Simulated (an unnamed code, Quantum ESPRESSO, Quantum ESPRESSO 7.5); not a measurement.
# STM maps of Y2COS MXene, 1 layer

Wanted: constant-height and constant-current maps of Y2COS MXene, 1 layer.

Program: Quantum ESPRESSO 7.5. Level of theory: plane-wave DFT, PBE, GBRV ultrasoft pseudopotentials (geometry and cross-check by the unnamed code with PAW datasets; geometry under PBE). Results are calculated unless marked as measured.

## 1. The starting structure

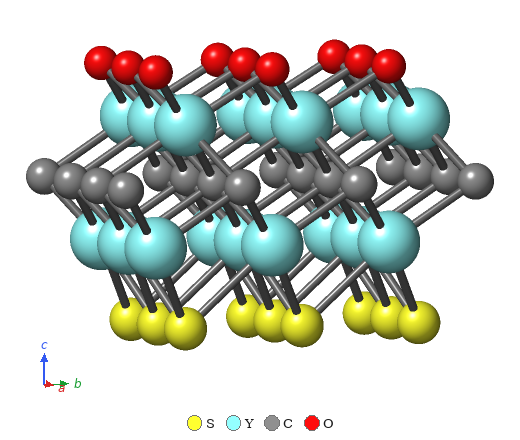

Start, viewed from the side, with the c axis up; sulfur yellow, yttrium teal, carbon grey, oxygen red. 3×3×1 cells are drawn. Some periodic images of atoms are drawn too.

The cell holds 5 atoms: 1 S, 2 Y, 1 C and 1 O. Its edges and angles: a = 3.478 Å, b = 3.478 Å, c = 21.897 Å, α = 90.0°, β = 90.0°, γ = 120.0°. It derives from Y2COS. Vacuum lies along c.

## 2. Relaxation with the unnamed code

A relaxation in the unnamed code fixes the structure of this slab for the runs on it.

input.yaml

```yaml
crystal:
  lattice:
    - [3.47776, 0.0, 0.0]
    - [-1.73888, 3.0118285083, 0.0]
    - [0.0, 0.0, 21.8972203095]
  atoms:
    - { symbol: S, position: [0.3333333333, 0.6666666667, 0.3653431754] }
    - { symbol: "Y", position: [0.6666666667, 0.3333333333, 0.451823211] }
    - { symbol: C, position: [0.0, 0.0, 0.514490135] }
    - { symbol: "Y", position: [0.3333333333, 0.6666666667, 0.577157059] }
    - { symbol: O, position: [0.6666666667, 0.3333333333, 0.6346568246] }
kpoints:
  mp_grid: { grid: [12, 12, 1] }
hamiltonian:
  xc: pbe
scf:
  occupations: { method: fermi_dirac, width: 0.05 }
  convergence: { dr2_threshold: 1.0e-08 }
relax:
  f_tol: 0.02
output:
  write_potential: true
  write_density: true
  volumetric_format: npy
```

On the command line:

```console
dft run input.yaml --threads 4 --pin off --max-ram 8192MiB --backend cpu --events-out ev --progress --plain --runs-dir out
```

Numbers of over 12 decimals in the logs are rounded to 6 here.

Output:

```text
Engine: dft, aarch64-unknown-linux-gnu
Pseudopotentials: kind: paw
Pseudopotential: S, paw, valence charge 6, recommended cutoff 420 eV (normal), S.paw
Pseudopotential: Y, paw, valence charge 11, recommended cutoff 420 eV (normal), Y.paw
Pseudopotential: C, paw, valence charge 4, recommended cutoff 420 eV (normal), C.paw
Pseudopotential: O, paw, valence charge 6, recommended cutoff 420 eV (normal), O.paw
Functional definition: PBE
  parameter kappa = 0.804
  parameter beta = 0.066725
  exchange = pbe_x(kappa = kappa, mu = beta*pi^2/3)
  correlation = pbe_c(beta = beta)
Crystal: 5 atoms, lattice volume = 229.361 Å³
Basis set: ecut = 420 eV, 4495 PW (Γ), exchange–correlation on 48×48×300 points (8 copies of the dense FFT grid, shifted against one another)
Bands: 24, of which v1, the nominal top of the filled ones, is band 19 counted from 1 (18 counted from 0)
Symmetry: 6 space group operations
Space group: P3m1 (ITA 156), of the structure as read, at distance tolerance 6.1e-5 Å
k-points: 19 of 144 (time reversal used)
Non-local potential: S, projectors of the file, l = 0: 2, l = 1: 2, l = 2: 2
Non-local potential: Y, projectors of the file, l = 0: 3, l = 1: 2, l = 2: 2, l = 3: 1
Non-local potential: C, projectors of the file, l = 0: 2, l = 1: 2, l = 2: 1
Non-local potential: O, projectors of the file, l = 0: 2, l = 1: 2, l = 2: 1
PAW form: soft (Blöchl's): semilocal exchange-correlation on the pseudo side does not see the compensation charge
PAW one-centre angular grid: S, 110 points (default); XC on 64 Gauss nodes
PAW one-centre angular grid: Y, 590 points (default); XC on 64 Gauss nodes
PAW one-centre angular grid: C, 110 points (default); XC on 64 Gauss nodes
PAW one-centre angular grid: O, 110 points (default); XC on 64 Gauss nodes
Initial density: superposition of atomic densities (neutral atoms: chi_scale 0, normalization atom), corrected by the library's trained network
Initial wavefunctions: pseudopotential atomic-orbital guess
Functional: x = pbe(κ = 0.804, μ = 0.219515), c = pbe(β = 0.066725)
SCF iter   1: F=—  HF=-9420.185826 eV  |F-HF|=—  |Δ(HF+E_count)|=         —  Δρ=2.36e-2  dr2=1.59e1  ethr=1.77e-3  ⟨swp⟩=8.7  Hψ=2642  notcnv=0
preconditioner: auto → LDOS  [metal: Δε(μ)=0.037 eV  Ē_g=13.705 eV  σ=0.050 eV  W_gap=0.18  n_scr=14 (ndim 8)  ℏωp=14.3 eV  f_vac=0.595  D(μ)=4.57/eV (n_scr^D=12)  β→1.0]
SCF iter   2: F=—  HF=-9419.875123 eV  |F-HF|=—  |Δ(HF+E_count)|=   3.11e-1  Δρ=1.46e-2  dr2=7.66e-1  ethr=1.77e-3  ⟨swp⟩=3.1  Hψ=936  notcnv=0
SCF iter   3: F=—  HF=-9419.774641 eV  |F-HF|=—  |Δ(HF+E_count)|=   1.00e-1  Δρ=5.63e-3  dr2=1.82e-1  ethr=1.77e-3  ⟨swp⟩=1.6  Hψ=478  notcnv=0
SCF iter   4: F=—  HF=-9419.758343 eV  |F-HF|=—  |Δ(HF+E_count)|=   1.63e-2  Δρ=1.42e-3  dr2=9.52e-3  ethr=4.78e-4  ⟨swp⟩=2.0  Hψ=812  notcnv=0
SCF iter   5: F=—  HF=-9419.756134 eV  |F-HF|=—  |Δ(HF+E_count)|=   2.21e-3  Δρ=5.76e-4  dr2=2.04e-3  ethr=2.50e-5  ⟨swp⟩=2.0  Hψ=657  notcnv=0
SCF iter   6: F=—  HF=-9419.756107 eV  |F-HF|=—  |Δ(HF+E_count)|=   2.75e-5  Δρ=2.40e-4  dr2=3.25e-4  ethr=5.36e-6  ⟨swp⟩=1.5  Hψ=504  notcnv=0
SCF iter   7: F=—  HF=-9419.756114 eV  |F-HF|=—  |Δ(HF+E_count)|=   7.63e-6  Δρ=7.79e-5  dr2=4.87e-5  ethr=8.56e-7  ⟨swp⟩=2.2  Hψ=674  notcnv=0
SCF iter   8: F=—  HF=-9419.756100 eV  |F-HF|=—  |Δ(HF+E_count)|=   1.41e-5  Δρ=4.82e-5  dr2=1.87e-5  ethr=1.28e-7  ⟨swp⟩=1.3  Hψ=486  notcnv=0
SCF iter   9: F=—  HF=-9419.756100 eV  |F-HF|=—  |Δ(HF+E_count)|=   3.75e-7  Δρ=2.07e-5  dr2=3.46e-6  ethr=4.91e-8  ⟨swp⟩=1.1  Hψ=458  notcnv=0
SCF iter  10: F=—  HF=-9419.756137 eV  |F-HF|=—  |Δ(HF+E_count)|=   3.62e-5  Δρ=1.96e-6  dr2=1.23e-8  ethr=9.11e-9  ⟨swp⟩=1.9  Hψ=560  notcnv=0
SCF iter  11: F=-9419.756137 eV  HF=-9419.756137 eV  |F-HF|=3.76e-9  |Δ(HF+E_count)|=   4.83e-8  Δρ=6.26e-7  dr2=2.12e-9  ethr=2.63e-11  ⟨swp⟩=9.9  Hψ=3361  notcnv=0
SCF 1 converged in 11 iterations: F = -9419.756137 eV  dr2 = 2.12e-9
  greatest PAW one-centre occupation: 0.993 electrons in one spin orbital (limit 2), on the Y atom at site 3 (counted from 0), in its partial waves of l = 0
relax step   1: F+E_penalty+E_count = -9419.75613676 eV  Δ(F+E_penalty+E_count) = +0.000e0 eV  max|allowed force component| = 5.500e0 eV/Å  Δτ_max = 0.0000 Å  (11 SCF iters, accepted)
Initial density: handed on by an earlier stage of this run
Initial wavefunctions: those handed on with the density
SCF iter   1: F=—  HF=-9421.449047 eV  |F-HF|=—  |Δ(HF+E_count)|=         —  Δρ=2.81e-2  dr2=6.80e0  ethr=3.10e-3  ⟨swp⟩=5.6  Hψ=1524  notcnv=0
preconditioner: auto → LDOS  [metal: Δε(μ)=0.049 eV  Ē_g=14.028 eV  σ=0.050 eV  W_gap=0.23  n_scr=14 (ndim 8)  ℏωp=14.3 eV  f_vac=0.591  D(μ)=3.49/eV (n_scr^D=10)  β→1.0]
SCF iter   2: F=—  HF=-9421.121792 eV  |F-HF|=—  |Δ(HF+E_count)|=   3.27e-1  Δρ=1.79e-2  dr2=3.32e0  ethr=3.10e-3  ⟨swp⟩=3.1  Hψ=972  notcnv=0
SCF iter   3: F=—  HF=-9420.952665 eV  |F-HF|=—  |Δ(HF+E_count)|=   1.69e-1  Δρ=6.97e-3  dr2=4.54e-1  ethr=3.10e-3  ⟨swp⟩=2.5  Hψ=826  notcnv=0
SCF iter   4: F=—  HF=-9420.926242 eV  |F-HF|=—  |Δ(HF+E_count)|=   2.64e-2  Δρ=3.45e-3  dr2=5.70e-2  ethr=1.19e-3  ⟨swp⟩=1.2  Hψ=470  notcnv=0
SCF iter   5: F=—  HF=-9420.921359 eV  |F-HF|=—  |Δ(HF+E_count)|=   4.88e-3  Δρ=7.70e-4  dr2=1.18e-2  ethr=1.50e-4  ⟨swp⟩=2.3  Hψ=663  notcnv=0
SCF iter   6: F=—  HF=-9420.921292 eV  |F-HF|=—  |Δ(HF+E_count)|=   6.77e-5  Δρ=3.44e-4  dr2=2.42e-3  ethr=3.11e-5  ⟨swp⟩=1.1  Hψ=576  notcnv=0
SCF iter   7: F=—  HF=-9420.921170 eV  |F-HF|=—  |Δ(HF+E_count)|=   1.22e-4  Δρ=6.94e-5  dr2=3.31e-5  ethr=6.36e-6  ⟨swp⟩=2.0  Hψ=610  notcnv=0
SCF iter   8: F=—  HF=-9420.921199 eV  |F-HF|=—  |Δ(HF+E_count)|=   2.93e-5  Δρ=2.26e-5  dr2=4.33e-6  ethr=8.71e-8  ⟨swp⟩=2.1  Hψ=758  notcnv=0
SCF iter   9: F=—  HF=-9420.921233 eV  |F-HF|=—  |Δ(HF+E_count)|=   3.42e-5  Δρ=7.83e-6  dr2=4.01e-7  ethr=1.14e-8  ⟨swp⟩=2.3  Hψ=790  notcnv=0
SCF iter  10: F=—  HF=-9420.921233 eV  |F-HF|=—  |Δ(HF+E_count)|=   2.05e-7  Δρ=1.86e-6  dr2=2.09e-8  ethr=1.05e-9  ⟨swp⟩=2.2  Hψ=737  notcnv=0
SCF iter  11: F=-9420.921233 eV  HF=-9420.921233 eV  |F-HF|=4.22e-9  |Δ(HF+E_count)|=   3.92e-8  Δρ=5.46e-7  dr2=1.58e-9  ethr=2.63e-11  ⟨swp⟩=9.1  Hψ=3148  notcnv=0
SCF 2 converged in 11 iterations: F = -9420.921233 eV  dr2 = 1.58e-9
relax step   2: F+E_penalty+E_count = -9420.92123349 eV  Δ(F+E_penalty+E_count) = -1.165e0 eV  max|allowed force component| = 2.692e0 eV/Å  Δτ_max = 0.1949 Å  (11 SCF iters, accepted)
SCF iter   1: F=—  HF=-9421.508558 eV  |F-HF|=—  |Δ(HF+E_count)|=         —  Δρ=1.78e-2  dr2=3.54e0  ethr=3.10e-3  ⟨swp⟩=5.7  Hψ=1586  notcnv=0
preconditioner: auto → LDOS  [metal: Δε(μ)=0.063 eV  Ē_g=14.195 eV  σ=0.050 eV  W_gap=0.30  n_scr=14 (ndim 8)  ℏωp=14.3 eV  f_vac=0.593  D(μ)=2.69/eV (n_scr^D=10)  β→1.0]
SCF iter   2: F=—  HF=-9421.355354 eV  |F-HF|=—  |Δ(HF+E_count)|=   1.53e-1  Δρ=1.71e-2  dr2=2.18e0  ethr=3.10e-3  ⟨swp⟩=3.5  Hψ=985  notcnv=0
SCF iter   3: F=—  HF=-9421.179049 eV  |F-HF|=—  |Δ(HF+E_count)|=   1.76e-1  Δρ=3.21e-3  dr2=1.48e-1  ethr=3.10e-3  ⟨swp⟩=2.6  Hψ=744  notcnv=0
SCF iter   4: F=—  HF=-9421.174975 eV  |F-HF|=—  |Δ(HF+E_count)|=   4.07e-3  Δρ=1.38e-3  dr2=7.49e-3  ethr=3.89e-4  ⟨swp⟩=2.3  Hψ=636  notcnv=0
SCF iter   5: F=—  HF=-9421.174277 eV  |F-HF|=—  |Δ(HF+E_count)|=   6.97e-4  Δρ=4.11e-4  dr2=6.12e-4  ethr=1.97e-5  ⟨swp⟩=2.0  Hψ=717  notcnv=0
SCF iter   6: F=—  HF=-9421.174343 eV  |F-HF|=—  |Δ(HF+E_count)|=   6.55e-5  Δρ=1.38e-4  dr2=1.44e-4  ethr=1.61e-6  ⟨swp⟩=2.6  Hψ=751  notcnv=0
SCF iter   7: F=—  HF=-9421.174358 eV  |F-HF|=—  |Δ(HF+E_count)|=   1.57e-5  Δρ=3.44e-5  dr2=3.60e-6  ethr=3.79e-7  ⟨swp⟩=2.3  Hψ=613  notcnv=0
SCF iter   8: F=—  HF=-9421.174335 eV  |F-HF|=—  |Δ(HF+E_count)|=   2.36e-5  Δρ=1.04e-5  dr2=7.20e-7  ethr=9.48e-9  ⟨swp⟩=2.0  Hψ=714  notcnv=0
SCF iter   9: F=—  HF=-9421.174335 eV  |F-HF|=—  |Δ(HF+E_count)|=   2.21e-7  Δρ=4.14e-6  dr2=1.59e-7  ethr=1.89e-9  ⟨swp⟩=2.1  Hψ=554  notcnv=0
SCF iter  10: F=—  HF=-9421.174335 eV  |F-HF|=—  |Δ(HF+E_count)|=   3.19e-8  Δρ=1.22e-6  dr2=1.31e-8  ethr=4.17e-10  ⟨swp⟩=2.0  Hψ=603  notcnv=0
SCF iter  11: F=-9421.174335 eV  HF=-9421.174335 eV  |F-HF|=1.56e-9  |Δ(HF+E_count)|=   3.04e-8  Δρ=4.50e-7  dr2=8.32e-10  ethr=2.63e-11  ⟨swp⟩=9.1  Hψ=3025  notcnv=0
SCF 3 converged in 11 iterations: F = -9421.174335 eV  dr2 = 8.32e-10
relax step   3: F+E_penalty+E_count = -9421.17433514 eV  Δ(F+E_penalty+E_count) = -2.531e-1 eV  max|allowed force component| = 8.346e-1 eV/Å  Δτ_max = 0.1804 Å  (11 SCF iters, accepted)
[...]
relax step   4: F+E_penalty+E_count = -9421.22406748 eV  Δ(F+E_penalty+E_count) = -4.973e-2 eV  max|allowed force component| = 1.979e-1 eV/Å  Δτ_max = 0.0800 Å  (10 SCF iters, accepted)
SCF iter   1: F=—  HF=-9421.226825 eV  |F-HF|=—  |Δ(HF+E_count)|=         —  Δρ=6.49e-4  dr2=1.97e-3  ethr=8.90e-5  ⟨swp⟩=2.3  Hψ=1013  notcnv=0
preconditioner: auto → LDOS  [metal: Δε(μ)=0.121 eV  Ē_g=13.995 eV  σ=0.050 eV  W_gap=0.43  n_scr=14 (ndim 8)  ℏωp=14.3 eV  f_vac=0.594  D(μ)=3.12/eV (n_scr^D=10)  β→1.0]
SCF iter   2: F=—  HF=-9421.226393 eV  |F-HF|=—  |Δ(HF+E_count)|=   4.33e-4  Δρ=6.61e-4  dr2=1.06e-3  ethr=5.19e-6  ⟨swp⟩=2.3  Hψ=1007  notcnv=0
SCF iter   3: F=—  HF=-9421.226099 eV  |F-HF|=—  |Δ(HF+E_count)|=   2.93e-4  Δρ=1.02e-4  dr2=4.09e-5  ethr=2.78e-6  ⟨swp⟩=2.0  Hψ=783  notcnv=0
SCF iter   4: F=—  HF=-9421.226085 eV  |F-HF|=—  |Δ(HF+E_count)|=   1.47e-5  Δρ=3.96e-5  dr2=6.87e-6  ethr=1.08e-7  ⟨swp⟩=2.0  Hψ=777  notcnv=0
SCF iter   5: F=—  HF=-9421.226119 eV  |F-HF|=—  |Δ(HF+E_count)|=   3.47e-5  Δρ=9.89e-6  dr2=7.47e-7  ethr=1.81e-8  ⟨swp⟩=2.0  Hψ=599  notcnv=0
SCF iter   6: F=—  HF=-9421.226120 eV  |F-HF|=—  |Δ(HF+E_count)|=   2.50e-7  Δρ=4.79e-6  dr2=1.03e-7  ethr=1.97e-9  ⟨swp⟩=2.1  Hψ=717  notcnv=0
SCF iter   7: F=-9421.226120 eV  HF=-9421.226120 eV  |F-HF|=2.07e-8  |Δ(HF+E_count)|=   3.84e-8  Δρ=1.35e-6  dr2=7.79e-9  ethr=2.63e-11  ⟨swp⟩=7.9  Hψ=3472  notcnv=0
SCF 5 converged in 7 iterations: F = -9421.226120 eV  dr2 = 7.79e-9
relax step   5: F+E_penalty+E_count = -9421.22611974 eV  Δ(F+E_penalty+E_count) = -2.052e-3 eV  max|allowed force component| = 7.335e-3 eV/Å  Δτ_max = 0.0112 Å  (7 SCF iters, accepted)
NSCF: frozen V_eff on 19 k-points
the band table was solved once a step of the walk had ended and its energy, with any forces and stress, was formed, with the checks that follow a solve (2637 applications of the Hamiltonian). They found nothing against the state; the energy, forces and stress were not computed again (output.eigenvalues in the input reference)
WARN: The output density's exchange-correlation potential varies sharply where the density is thin. Do not read a vacuum level from v_tot or v_xc, or from such a field of the output density. On a cell that repeats whose density bears no net charge and no dipole along the vacuum's axis use v_es (v_loc + v_h of the components); under efield.dipole_correction with no amplitude use v_es + v_field, which holds any externa [...]
SCF converged after 7 iterations
Free energy (F): -9421.226120 eV
Harris-Foulkes:  -9421.226120 eV  (|F-HF|=2.07e-8)
Internal energy: -9421.199814 eV  (E = F + TS)
E sigma→0 (E₀):  -9421.212967 eV
Entropy (-TS):   -0.026306 eV (-5.261 meV/atom)
Fermi energy:    -0.684842 eV
--- Per-component energies (eV) ---
  E_band       = -535.423423
  E_kinetic    = 982.763866
  E_local      = -21952.772954  (includes V_loc(G=0)·N_el)
  E_nonlocal   = 203.776465
  E_hartree    = 10512.913884
  E_xc         = -567.943185
  E_vxc        = -642.236214  (∫ρ·V_xc dr)
  E_paw        = -6507.516884  (= ΣΔE_a)
  E_vpaw       = -152.783456  (= ΣTr[D̂ρ^β])
  E_aug_tail   = 0.002455  (compensation charges beyond the density's cutoff)
  E_ewald      = 7907.576539
  E_smearing   = -0.026306  (= −TS)
  E_closure    = -0.000000  (closes the sum)
  Σ components = -9421.226120   (vs F -9421.226120, Δ=0.00e0)
--- Forces (eV/Å), atoms counted from 1 ---
  atom   1  S      0.00000000     0.00000000     0.00286990
  atom   2  Y      0.00000000    -0.00000000     0.00059419
  atom   3  C      0.00000000     0.00000000    -0.00733297
  atom   4  Y      0.00000000    -0.00000000    -0.00196476
  atom   5  O      0.00000000     0.00000000     0.00584519
  max |Σ_I F_I| component: 1.16e-5 eV/Å
--- Band table (eV; the first three rows and the last of 19) ---
  k-point 0: bands = [... 15 lower, -1.1272, -1.1272, -0.9664, 0.4234, 0.4234, 2.9901, 3.7303, 3.7303, ... 1 higher]
  k-point 1: bands = [... 15 lower, -1.5517, -1.1138, -0.6346, 0.0082, 0.2926, 3.0443, 3.6220, 3.8878, ... 1 higher]
  k-point 2: bands = [... 15 lower, -1.9213, -1.1060, -0.9486, -0.4472, 0.0233, 2.7923, 3.7310, 4.2337, ... 1 higher]
  k-point 18: bands = [... 15 lower, -2.5644, -2.2190, -1.8593, -1.4320, -1.1951, 3.4002, 4.3262, 4.5833, ... 1 higher]
--- Relaxed structure (5 steps of the walk, 5 accepted, 0 SCFs on fresh bases) ---
  F+E_penalty+E_count = -9421.22611974 eV   max|allowed force component| = 7.335e-3 eV/Å
  atoms:
    - { symbol: S, position: [0.333333, 0.666667, 0.365761] }
    - { symbol: Y, position: [0.666667, 0.333333, 0.445469] }
    - { symbol: C, position: [-2.146562484909152e-18, 0, 0.509884] }
    - { symbol: Y, position: [0.333333, 0.666667, 0.593688] }
    - { symbol: O, position: [0.666667, 0.333333, 0.628668] }
```

Elapsed: 15 s, on 4 threads of Arm Neoverse V1, shared host; peak memory 0.54 GiB; 57 s of CPU time.

Step by step:

```csv
step,energy less that of the first step (eV),largest force component (eV/Å)
1,0.0000,5.5004
2,-1.1651,2.6924
3,-1.4182,0.8346
4,-1.4679,0.1979
5,-1.4700,0.0073
```

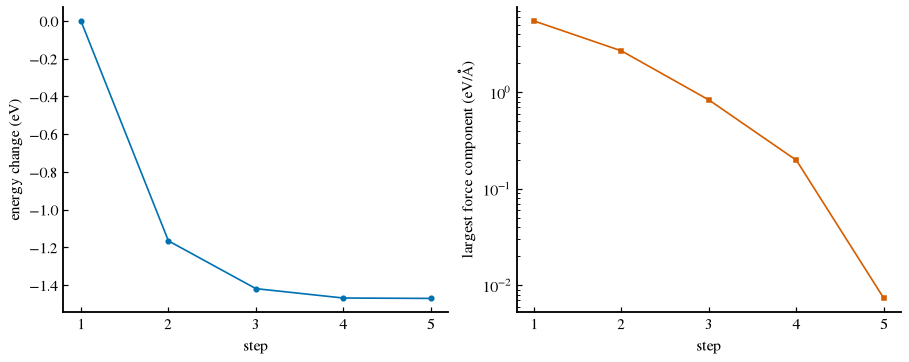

Energy and largest force along the relaxation.

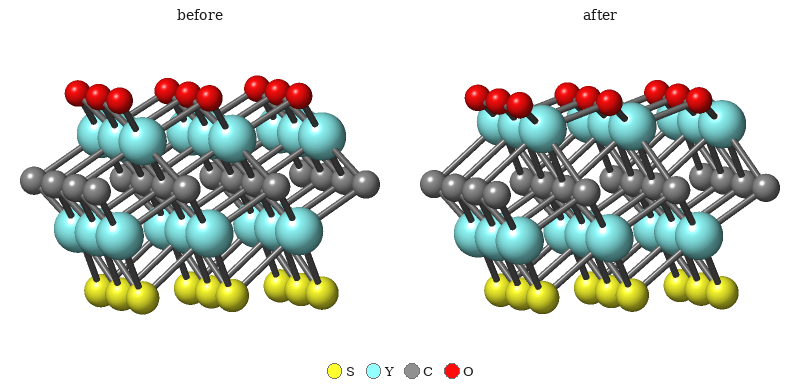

Before and after, at one scale.

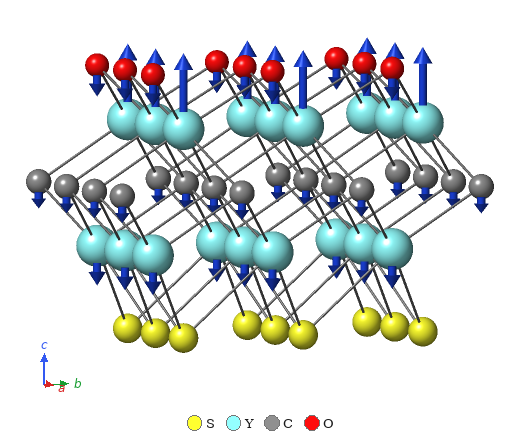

Displacements in the relaxation, exaggerated; the longest in the cell stands for 0.36 Å. 3×3×1 cells are drawn. Some periodic images of atoms are drawn too.

The atoms that moved most (Å):

```csv
atom,dx,dy,dz,length
Y4,0.000,0.000,0.362,0.362
Y2,0.000,0.000,-0.139,0.139
O5,0.000,0.000,-0.131,0.131
C3,0.000,0.000,-0.101,0.101
S1,0.000,0.000,0.009,0.009
```

The relaxed structure:

```xyz
5
Lattice="3.4778 0.0000 0.0000 -1.7389 3.0118 0.0000 0.0000 0.0000 21.8972" Properties=species:S:1:pos:R:3
S     0.0000    2.0079    8.0091
Y     1.7389    1.0039    9.7545
C     0.0000    0.0000   11.1650
Y     0.0000    2.0079   13.0001
O     1.7389    1.0039   13.7661
```

The relaxation lowers the energy by 294 meV an atom.

Read from the output:

```
free energy             : -9421.2261 eV
energy at zero smearing : -9421.2130 eV
smearing term TS        : 0.02631 eV
Fermi energy            : -0.6848 eV
symmetry operations     : 6
```

(Continued in part 2 of 4.)

[Logs are printed without paths, hosts, clocks, repeated set-up lines and the standing remarks that a program may print on its own settings, such as how far it seeks lower states.]

[Hosts, paths, dates, database ids (printed as entryN), source tags and the programs' standing remarks are cut or masked in the printed files.]

[Maps of the electrostatic potential energy from the unnamed code leave out the sawtooth potential of an applied field or a dipole correction, so their vacuum need not be flat; planar profiles and work functions include it.]
